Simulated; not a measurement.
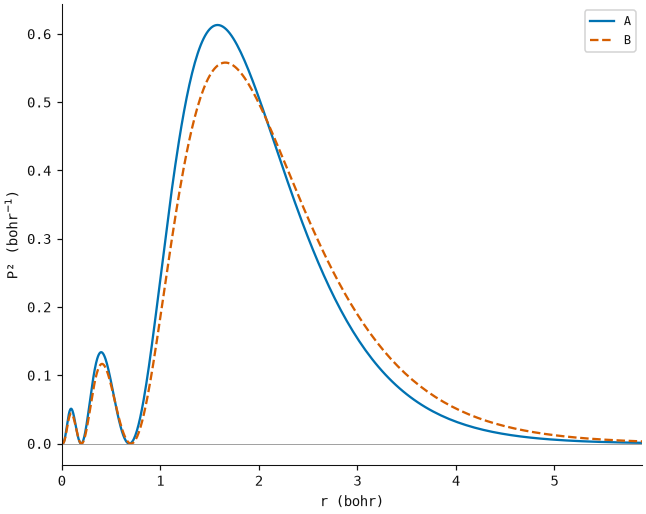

Two nuclei with the same 35 electrons, [Ar] 3d10 4s2 4p5, were computed: Br; Z = 35.5 with 35 electrons. Theory: scalar-relativistic Kohn-Sham, LDA (Slater exchange, Perdew-Wang correlation), spin-unpolarised, spherical densities, point nucleus (computed with the in-house radial solver).

The plot shows P² of the 4p orbital in both runs (large components where relativistic).

**Which curve belongs to which run?**

A is Z = 35.5 with 35 electrons (⟨r⟩ = 1.95 bohr, eigenvalue −13.5 eV); B is Br (⟨r⟩ = 2.10 bohr, eigenvalue −8.00 eV). The larger nuclear charge pulls the orbital in.

Two timed runs behind this took 0.09 s of wall time each, on one thread (processor not recorded).
